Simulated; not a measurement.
# B on Ru(0001): change of the work function, part 2 of 4

Wanted: Δφ(θ) for B/Ru(0001), starting from the fcc site.

Plane-wave DFT, PBE, built-in PAW.

So far, work function, upper face (eV): step 2 (the clean slab) 5.05.

### Step 3. Adsorbate added, k-mesh 4×4×1, coverage 0.111 ML

System of this step: B/Ru(0001). The cell holds 37 atoms: 36 Ru and 1 B. Its edges and angles: a = 8.100 Å, b = 8.100 Å, c = 26.165 Å, α = 90.0°, β = 90.0°, γ = 60.0°. Vacuum lies along c.

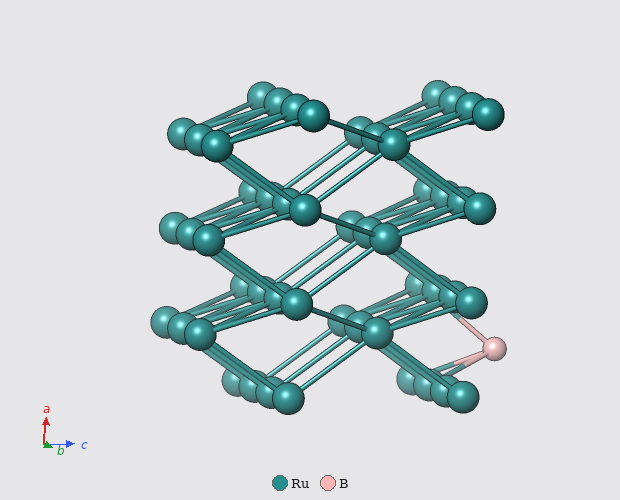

The cell of this step (ruthenium teal, boron pink). Bonds to atoms that aren't drawn are left out. Some periodic images of atoms are drawn too.

The clean slab as it ended is repeated in the plane and the adsorbate is set on one face; the cell's size fixes the coverage, and the k-mesh shrinks with it to keep the sampling density about even. Adsorbate and upper layers relax, since the dipole depends on the height.

input.yaml reads:

```yaml
crystal:
  lattice:
    - [8.1, 0.0, 0.0]
    - [4.05, 7.0148057706, 0.0]
    - [0.0, 0.0, 26.1651685154]
  atoms:
    - { symbol: Ru, position: [0.2222222222, 0.2222222222, 0.3439687382] }
    - { symbol: Ru, position: [0.0, 0.0, 0.4256957105] }
    - { symbol: Ru, position: [0.2222222222, 0.2222222222, 0.5081636965] }
    - { symbol: Ru, position: [0.0, 0.0, 0.5878543165] }
    - { symbol: Ru, position: [0.2222222222, 0.5555555556, 0.3439687382] }
    - { symbol: Ru, position: [0.0, 0.3333333333, 0.4256957105] }
    - { symbol: Ru, position: [0.2222222222, 0.5555555556, 0.5081636965] }
    - { symbol: Ru, position: [0.0, 0.3333333333, 0.5878543165] }
    - { symbol: Ru, position: [0.2222222222, 0.8888888889, 0.3439687382] }
    - { symbol: Ru, position: [0.0, 0.6666666667, 0.4256957105] }
    - { symbol: Ru, position: [0.2222222222, 0.8888888889, 0.5081636965] }
    - { symbol: Ru, position: [0.0, 0.6666666667, 0.5878543165] }
    - { symbol: Ru, position: [0.5555555556, 0.2222222222, 0.3439687382] }
    - { symbol: Ru, position: [0.3333333333, 0.0, 0.4256957105] }
    - { symbol: Ru, position: [0.5555555556, 0.2222222222, 0.5081636965] }
    - { symbol: Ru, position: [0.3333333333, 0.0, 0.5878543165] }
    - { symbol: Ru, position: [0.5555555556, 0.5555555556, 0.3439687382] }
    - { symbol: Ru, position: [0.3333333333, 0.3333333333, 0.4256957105] }
    - { symbol: Ru, position: [0.5555555556, 0.5555555556, 0.5081636965] }
    - { symbol: Ru, position: [0.3333333333, 0.3333333333, 0.5878543165] }
    - { symbol: Ru, position: [0.5555555556, 0.8888888889, 0.3439687382] }
    - { symbol: Ru, position: [0.3333333333, 0.6666666667, 0.4256957105] }
    - { symbol: Ru, position: [0.5555555556, 0.8888888889, 0.5081636965] }
    - { symbol: Ru, position: [0.3333333333, 0.6666666667, 0.5878543165] }
    - { symbol: Ru, position: [0.8888888889, 0.2222222222, 0.3439687382] }
    - { symbol: Ru, position: [0.6666666667, 0.0, 0.4256957105] }
    - { symbol: Ru, position: [0.8888888889, 0.2222222222, 0.5081636965] }
    - { symbol: Ru, position: [0.6666666667, 0.0, 0.5878543165] }
    - { symbol: Ru, position: [0.8888888889, 0.5555555556, 0.3439687382] }
    - { symbol: Ru, position: [0.6666666667, 0.3333333333, 0.4256957105] }
    - { symbol: Ru, position: [0.8888888889, 0.5555555556, 0.5081636965] }
    - { symbol: Ru, position: [0.6666666667, 0.3333333333, 0.5878543165] }
    - { symbol: Ru, position: [0.8888888889, 0.8888888889, 0.3439687382] }
    - { symbol: Ru, position: [0.6666666667, 0.6666666667, 0.4256957105] }
    - { symbol: Ru, position: [0.8888888889, 0.8888888889, 0.5081636965] }
    - { symbol: Ru, position: [0.6666666667, 0.6666666667, 0.5878543165] }
    - { symbol: B, position: [0.1111111111, 0.1111111111, 0.6560312618] }
kpoints:
  mp_grid: { grid: [4, 4, 1] }
hamiltonian:
  xc: pbe
scf:
  occupations: { method: fermi_dirac, width: 0.1 }
  convergence: { dr2_threshold: 1.0e-08 }
efield:
  axis: 3
  dipole_correction: true
  ramp_position: 0.97
  ramp_width: 0.06
relax:
  f_tol: 0.02
  max_steps: 60
  constraints:
    - { sites: [0, 1, 4, 5, 8, 9, 12, 13, 16, 17, 20, 21, 24, 25, 28, 29, 32, 33] }
output:
  write_potential: true
  write_density: true
  volumetric_format: npy
```

Launch:

```sh
$ dft run input.yaml --threads 4 --pin off --max-ram 16384MiB --backend cpu --events-out ev --progress --plain --runs-dir out
```

Numbers of over 12 decimals in the logs are rounded to 6 here.

Output:

```text
[...]
Crystal: 37 atoms, lattice volume = 1486.703 Å³
Basis set: ecut = 420 eV, 29157 PW (Γ), exchange–correlation on 120×120×360 points (8 copies of the dense FFT grid, shifted against one another)
Bands: 348, of which v1, the nominal top of the filled ones, is band 290 counted from 1 (289 counted from 0)
Symmetry: 6 space group operations
[...]
k-points: 4 of 16 (time reversal used)
[...]
SCF iter   1: F=—  HF=-211768.965305 eV  |F-HF|=—  |Δ(HF+E_count)|=         —  Δρ=9.24e-3  dr2=6.74e0  ethr=1.77e-3  p=-0.022 e·Å  D=-2.62e-3 V/Å  ΔV_dip=0.07 eV  dr2_dipole=2.34e-1  V_vac-E_F(+/−)=4.82/4.75 eV  ⟨swp⟩=7.5  Hψ=5648  notcnv=0  defer=2
[...]
SCF iter  11: F=-211768.812075 eV  HF=-211768.812075 eV  |F-HF|=4.24e-8  |Δ(HF+E_count)|=   7.90e-8  Δρ=2.84e-7  dr2=1.36e-9  ethr=1.73e-12  p=-0.042 e·Å  D=-5.16e-3 V/Å  ΔV_dip=0.14 eV  dr2_dipole=1.07e-10  V_vac-E_F(+/−)=5.20/5.06 eV  ⟨swp⟩=9.0  Hψ=9044  notcnv=0
SCF 1 converged in 11 iterations: F = -211768.812075 eV  dr2 = 1.36e-9
[...]
relax step   1: F+E_penalty+E_count = -211768.81207461 eV  Δ(F+E_penalty+E_count) = +0.000e0 eV  max|allowed force component| = 3.587e0 eV/Å  Δτ_max = 0.0000 Å  (11 SCF iters, accepted)
[...]
SCF iter  10: F=-211769.684636 eV  HF=-211769.684636 eV  |F-HF|=1.25e-7  |Δ(HF+E_count)|=   5.87e-7  Δρ=4.26e-7  dr2=2.89e-9  ethr=1.73e-12  p=-0.036 e·Å  D=-4.44e-3 V/Å  ΔV_dip=0.12 eV  dr2_dipole=1.85e-10  V_vac-E_F(+/−)=5.18/5.06 eV  ⟨swp⟩=10.0  Hψ=9738  notcnv=0
SCF 2 converged in 10 iterations: F = -211769.684636 eV  dr2 = 2.89e-9
relax step   2: F+E_penalty+E_count = -211769.68463564 eV  Δ(F+E_penalty+E_count) = -8.726e-1 eV  max|allowed force component| = 2.653e0 eV/Å  Δτ_max = 0.1949 Å  (10 SCF iters, accepted)
SCF iter   1: F=—  HF=-211770.163193 eV  |F-HF|=—  |Δ(HF+E_count)|=         —  Δρ=3.97e-3  dr2=1.06e0  ethr=2.05e-3  p=-0.036 e·Å  D=-4.44e-3 V/Å  ΔV_dip=0.12 eV  dr2_dipole=2.03e-1  V_vac-E_F(+/−)=5.19/5.07 eV  ⟨swp⟩=4.0  Hψ=2677  notcnv=0  defer=6
[...]
SCF iter  10: F=-211770.075278 eV  HF=-211770.075278 eV  |F-HF|=1.28e-7  |Δ(HF+E_count)|=   5.86e-7  Δρ=3.96e-7  dr2=2.07e-9  ethr=1.73e-12  p=-0.034 e·Å  D=-4.18e-3 V/Å  ΔV_dip=0.11 eV  dr2_dipole=3.09e-11  V_vac-E_F(+/−)=5.18/5.07 eV  ⟨swp⟩=10.0  Hψ=9815  notcnv=0
SCF 3 converged in 10 iterations: F = -211770.075278 eV  dr2 = 2.07e-9
[...]
relax step   3: F+E_penalty+E_count = -211770.07527843 eV  Δ(F+E_penalty+E_count) = -3.906e-1 eV  max|allowed force component| = 4.777e-1 eV/Å  Δτ_max = 0.1949 Å  (10 SCF iters, accepted)
[...]
relax step   4: F+E_penalty+E_count = -211770.12511260 eV  Δ(F+E_penalty+E_count) = -4.983e-2 eV  max|allowed force component| = 1.791e-1 eV/Å  Δτ_max = 0.1336 Å  (10 SCF iters, accepted)
[...]
relax step   5: F+E_penalty+E_count = -211770.13525978 eV  Δ(F+E_penalty+E_count) = -1.015e-2 eV  max|allowed force component| = 2.211e-2 eV/Å  Δτ_max = 0.0296 Å  (9 SCF iters, accepted)
SCF iter   1: F=—  HF=-211770.134049 eV  |F-HF|=—  |Δ(HF+E_count)|=         —  Δρ=1.60e-4  dr2=2.13e-3  ethr=1.73e-6  p=-0.033 e·Å  D=-3.98e-3 V/Å  ΔV_dip=0.10 eV  dr2_dipole=5.57e-4  V_vac-E_F(+/−)=5.18/5.08 eV  ⟨swp⟩=2.0  Hψ=2031  notcnv=0  defer=3
[...]
SCF iter   6: F=-211770.135413 eV  HF=-211770.135413 eV  |F-HF|=1.24e-7  |Δ(HF+E_count)|=   4.95e-7  Δρ=7.19e-7  dr2=7.36e-9  ethr=1.73e-12  p=-0.033 e·Å  D=-3.96e-3 V/Å  ΔV_dip=0.10 eV  dr2_dipole=1.05e-11  V_vac-E_F(+/−)=5.18/5.08 eV  ⟨swp⟩=10.8  Hψ=10185  notcnv=0
SCF 6 converged in 6 iterations: F = -211770.135413 eV  dr2 = 7.36e-9
relax step   6: F+E_penalty+E_count = -211770.13541276 eV  Δ(F+E_penalty+E_count) = -1.530e-4 eV  max|allowed force component| = 2.027e-3 eV/Å  Δτ_max = 0.0023 Å  (6 SCF iters, accepted)
NSCF: frozen V_eff on 4 k-points
[...]
WARN: The output density's exchange-correlation potential varies sharply where the density is thin. Do not read a vacuum level from v_tot or v_xc, or from such a field of the output density. On a cell that repeats whose density bears no net charge and no dipole along the vacuum's axis use v_es (v_loc + v_h of the components); under efield.dipole_correction with no amplitude use v_es + v_field, which holds any externa [...]
SCF converged after 6 iterations
Free energy (F): -211770.135413 eV
[...]
Internal energy: -211768.772190 eV  (E = F + TS)
E sigma→0 (E₀):  -211769.453801 eV
Entropy (-TS):   -1.363223 eV (-36.844 meV/atom)
Fermi energy:    4.409278 eV
Dipole field:    D = -0.003959 V/Å  (p = -0.032529 e·Å, saw-weighted, corrected)
Work function:   Φ+ = 5.1820 eV   Φ− = 5.0784 eV
[...]
--- Forces (eV/Å), atoms counted from 1 ---
  atom   1  Ru    -0.02867716    -0.01655677     0.45831170
  atom   2  Ru     0.07205750     0.04160242    -0.35113889
  atom   3  Ru    -0.00054419    -0.00031419    -0.00105138
  atom   4  Ru     0.00015203     0.00008777    -0.00037427
  atom   5  Ru    -0.04903548     0.02831065     0.55200461
  atom   6  Ru    -0.00000000    -0.08320484    -0.35113889
  atom   7  Ru    -0.00175561     0.00101360    -0.00048735
  atom   8  Ru     0.00000000    -0.00017554    -0.00037427
  atom   9  Ru     0.00000000     0.03311353     0.45831170
  atom  10  Ru     0.13856433    -0.08000015    -0.61961360
  atom  11  Ru     0.00000000     0.00062837    -0.00105138
  atom  12  Ru     0.00086685    -0.00050047    -0.00046602
  atom  13  Ru     0.00000000    -0.05662129     0.55200461
  atom  14  Ru    -0.07205750     0.04160242    -0.35113889
  atom  15  Ru     0.00000000    -0.00202721    -0.00048735
  atom  16  Ru    -0.00015203     0.00008777    -0.00037427
  atom  17  Ru     0.04903548     0.02831065     0.55200461
  atom  18  Ru    -0.02568461    -0.01482902    -0.45525901
  atom  19  Ru     0.00175561     0.00101360    -0.00048735
  atom  20  Ru     0.00085193     0.00049186     0.00080168
  atom  21  Ru     0.02025572    -0.01169464     0.41636025
  atom  22  Ru    -0.00000000     0.02965803    -0.45525901
  atom  23  Ru     0.00047196    -0.00027248     0.00095835
  atom  24  Ru    -0.00000000    -0.00098373     0.00080168
  atom  25  Ru     0.02867716    -0.01655677     0.45831170
  atom  26  Ru    -0.00000000     0.16000031    -0.61961360
  atom  27  Ru     0.00054419    -0.00031419    -0.00105138
  atom  28  Ru     0.00000000     0.00100095    -0.00046602
  atom  29  Ru     0.00000000     0.02338929     0.41636025
  atom  30  Ru     0.02568461    -0.01482902    -0.45525901
  atom  31  Ru     0.00000000     0.00054497     0.00095835
  atom  32  Ru    -0.00085193     0.00049186     0.00080168
  atom  33  Ru    -0.02025572    -0.01169464     0.41636025
  atom  34  Ru    -0.13856433    -0.08000015    -0.61961360
  atom  35  Ru    -0.00047196    -0.00027248     0.00095835
  atom  36  Ru    -0.00086685    -0.00050047    -0.00046602
  atom  37  B     -0.00000000    -0.00000000    -0.00006134
  max |Σ_I F_I| component: 7.69e-5 eV/Å
--- Band table (eV) ---
  k-point 0: bands = [... 286 lower, 4.6249, 4.6684, 4.6906, 4.6906, 4.7286, 4.7443, 4.7443, 4.7706, ... 54 higher]
  k-point 1: bands = [... 286 lower, 4.3434, 4.3554, 4.3825, 4.4182, 4.5098, 4.5338, 4.5452, 4.6574, ... 54 higher]
  k-point 2: bands = [... 286 lower, 4.1400, 4.1536, 4.3249, 4.4184, 4.4244, 4.4830, 4.5764, 4.6376, ... 54 higher]
  k-point 3: bands = [... 286 lower, 4.1262, 4.2137, 4.2333, 4.3049, 4.4053, 4.4310, 4.4663, 4.5106, ... 54 higher]
--- Relaxed structure (6 steps of the walk, 6 accepted, 0 SCFs on fresh bases) ---
  F+E_penalty+E_count = -211770.13541276 eV   max|allowed force component| = 2.027e-3 eV/Å
  atoms:
    - { symbol: Ru, position: [0.222222, 0.222222, 0.343969] }
    - { symbol: Ru, position: [1.1111101403313758e-11, 1.1111101403313757e-11, 0.4256957105] }
    - { symbol: Ru, position: [0.221978, 0.221978, 0.508292] }
    - { symbol: Ru, position: [-0.00434465, -0.00434465, 0.590890] }
    - { symbol: Ru, position: [0.222222, 0.555556, 0.343969] }
    - { symbol: Ru, position: [1.1111139786024182e-11, 0.333333, 0.4256957105] }
    - { symbol: Ru, position: [0.221289, 0.556022, 0.507863] }
    - { symbol: Ru, position: [-0.00434465, 0.342023, 0.590890] }
    - { symbol: Ru, position: [0.222222, 0.888889, 0.343969] }
    - { symbol: Ru, position: [-2.2222168549745902e-11, 0.666667, 0.4256957105] }
    - { symbol: Ru, position: [0.221978, 0.889377, 0.508292] }
    - { symbol: Ru, position: [0.00149238, 0.665920, 0.587278] }
    - { symbol: Ru, position: [0.555556, 0.222222, 0.343969] }
    - { symbol: Ru, position: [0.333333, 1.1111101403313757e-11, 0.4256957105] }
    - { symbol: Ru, position: [0.556022, 0.221289, 0.507863] }
    - { symbol: Ru, position: [0.342023, -0.00434465, 0.590890] }
    - { symbol: Ru, position: [0.555556, 0.555556, 0.343969] }
    - { symbol: Ru, position: [0.333333, 0.333333, 0.4256957105] }
    - { symbol: Ru, position: [0.556022, 0.556022, 0.507863] }
    - { symbol: Ru, position: [0.334886, 0.334886, 0.587597] }
    - { symbol: Ru, position: [0.555556, 0.888889, 0.343969] }
    - { symbol: Ru, position: [0.333333, 0.666667, 0.4256957105] }
    - { symbol: Ru, position: [0.556529, 0.888402, 0.506808] }
    - { symbol: Ru, position: [0.334886, 0.663561, 0.587597] }
    - { symbol: Ru, position: [0.888889, 0.222222, 0.343969] }
    - { symbol: Ru, position: [0.666667, -2.2222234688031943e-11, 0.4256957105] }
    - { symbol: Ru, position: [0.889377, 0.221978, 0.508292] }
    - { symbol: Ru, position: [0.665920, 0.00149238, 0.587278] }
    - { symbol: Ru, position: [0.888889, 0.555556, 0.343969] }
    - { symbol: Ru, position: [0.666667, 0.333333, 0.4256957105] }
    - { symbol: Ru, position: [0.888402, 0.556529, 0.506808] }
    - { symbol: Ru, position: [0.663561, 0.334886, 0.587597] }
    - { symbol: Ru, position: [0.888889, 0.888889, 0.343969] }
    - { symbol: Ru, position: [0.666667, 0.666667, 0.4256957105] }
    - { symbol: Ru, position: [0.888402, 0.888402, 0.506808] }
    - { symbol: Ru, position: [0.665920, 0.665920, 0.587278] }
    - { symbol: B, position: [0.111111, 0.111111, 0.637183] }
```

Wall time 12 min (4 threads of Arm Neoverse V1, shared host); peak memory 8.7 GiB; 35 min of CPU time.

Relaxation path:

| step | energy less that of the first step (eV) | largest force component (eV/Å) |
| --- | --- | --- |
| 1 | 0.0000 | 3.5868 |
| 2 | -0.8726 | 2.6530 |
| 3 | -1.2632 | 0.4777 |
| 4 | -1.3130 | 0.1791 |
| 5 | -1.3232 | 0.0221 |
| 6 | -1.3233 | 0.0020 |

The run keeps the 6 symmetry operations that it works with, so distortions that break them were not tested.

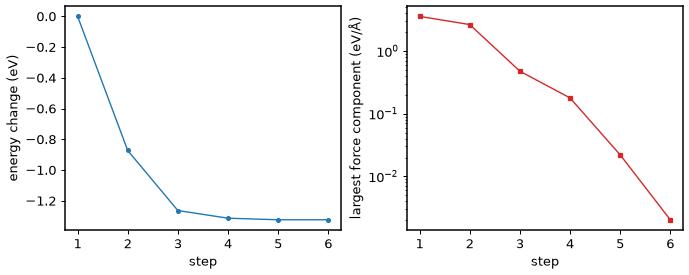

Energy and largest force along the relaxation.

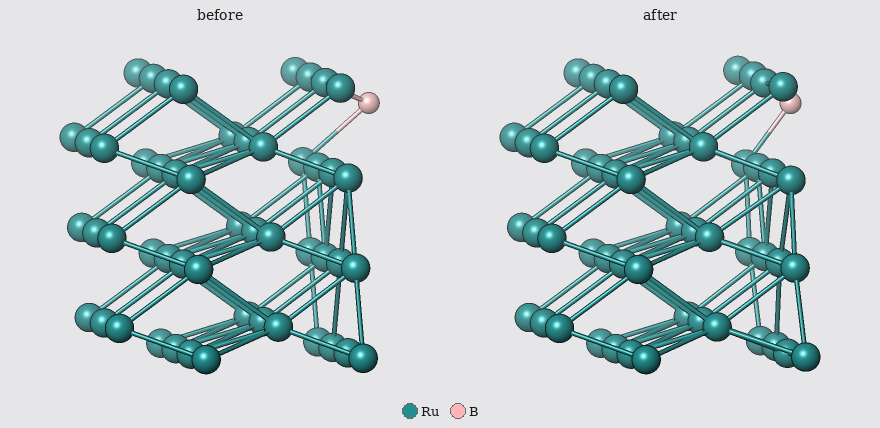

Before and after, at one scale. Bonds to atoms that aren't drawn are left out.

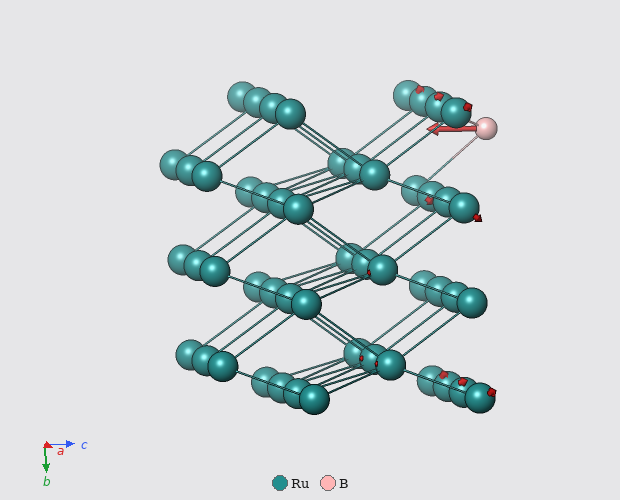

Displacements in the relaxation, exaggerated; the longest in the cell stands for 0.49 Å. Bonds to atoms that aren't drawn are left out. Some periodic images of atoms are drawn too.

The atoms that moved most (Å):

| atom | dx | dy | dz | length |
| --- | --- | --- | --- | --- |
| B37 | 0.000 | 0.000 | -0.493 | 0.493 |
| Ru4 | -0.053 | -0.030 | 0.079 | 0.100 |
| Ru16 | 0.053 | -0.030 | 0.079 | 0.100 |
| Ru8 | 0.000 | 0.061 | 0.079 | 0.100 |
| Ru23 | 0.006 | -0.003 | -0.035 | 0.036 |
| Ru31 | 0.000 | 0.007 | -0.035 | 0.036 |
| Ru35 | -0.006 | -0.003 | -0.035 | 0.036 |
| Ru24 | 0.000 | -0.022 | -0.007 | 0.023 |

Final coordinates:

```xyz
37
Lattice="8.1000 0.0000 0.0000 4.0500 7.0148 0.0000 0.0000 0.0000 26.1652" Properties=species:S:1:pos:R:3
Ru    2.7000    1.5588    9.0000
Ru    0.0000    0.0000   11.1384
Ru    2.6970    1.5571   13.2996
Ru   -0.0528   -0.0305   15.4607
Ru    4.0500    3.8971    9.0000
Ru    1.3500    2.3383   11.1384
Ru    4.0443    3.9004   13.2883
Ru    1.3500    2.3992   15.4607
Ru    5.4000    6.2354    9.0000
Ru    2.7000    4.6765   11.1384
Ru    5.4000    6.2388   13.2996
Ru    2.7091    4.6713   15.3662
Ru    5.4000    1.5588    9.0000
Ru    2.7000    0.0000   11.1384
Ru    5.4000    1.5523   13.2883
Ru    2.7528   -0.0305   15.4607
Ru    6.7500    3.8971    9.0000
Ru    4.0500    2.3383   11.1384
Ru    6.7557    3.9004   13.2883
Ru    4.0689    2.3492   15.3746
Ru    8.1000    6.2354    9.0000
Ru    5.4000    4.6765   11.1384
Ru    8.1059    6.2320   13.2607
Ru    5.4000    4.6548   15.3746
Ru    8.1000    1.5588    9.0000
Ru    5.4000    0.0000   11.1384
Ru    8.1030    1.5571   13.2996
Ru    5.4000    0.0105   15.3662
Ru    9.4500    3.8971    9.0000
Ru    6.7500    2.3383   11.1384
Ru    9.4500    3.9039   13.2607
Ru    6.7311    2.3492   15.3746
Ru   10.8000    6.2354    9.0000
Ru    8.1000    4.6765   11.1384
Ru   10.7941    6.2320   13.2607
Ru    8.0909    4.6713   15.3662
B     1.3500    0.7794   16.6720
```

This step gave:

| Item | Value |
| --- | --- |
| energy at zero smearing | -211769.4538 eV |
| work function, upper face | 5.182 eV |
| work function, lower face | 5.078 eV |
| dipole along the normal | -0.03253 e·Å |
| step between the vacuum levels | 0.1036 eV |

Running mean over 2.138 Å of the planar mean; the ramp of the sawtooth is left out. The electron's electrostatic potential energy less the Fermi level by z:

| z (Å) | electron's electrostatic potential energy less the Fermi level (eV) |
| --- | --- |
| 4 | 5.08 |
| 6 | 4.99 |
| 8 | -6.27 |
| 10 | -14.7 |
| 12 | -14.8 |
| 14 | -15.0 |
| 16 | -12.1 |
| 18 | 4.70 |
| 20 | 5.18 |
| 22 | 5.18 |

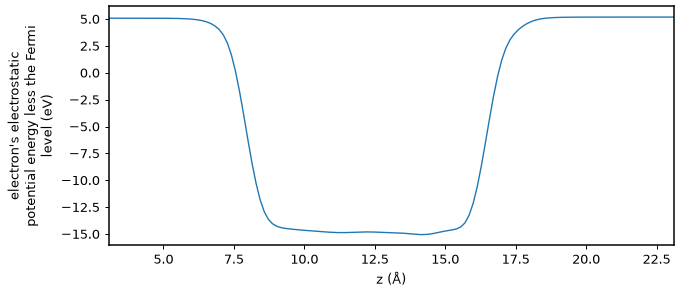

Electron's electrostatic potential energy less the Fermi level, plotted against z.

The relaxation took 6 steps and lowered the energy by 1.3 eV; the largest force on the free atoms ends at 0.0020 eV/Å.

The covered face has 5.18 eV, +0.14 eV against the clean one; the bare back face has moved by +0.00 eV, a measure of how thin the slab is.

(Part 2 of 4 ends here.)

[Logs are printed without paths, hosts, clocks, repeated set-up lines and the standing remarks that a program may print on its own settings, such as how far it seeks lower states.]

[Hosts, paths, dates, database ids (printed as entryN), source tags and the programs' standing remarks are cut or masked in the printed files.]

[Maps of the electrostatic potential energy from the program leave out the sawtooth potential of an applied field or a dipole correction, so their vacuum need not be flat; planar profiles and work functions include it.]
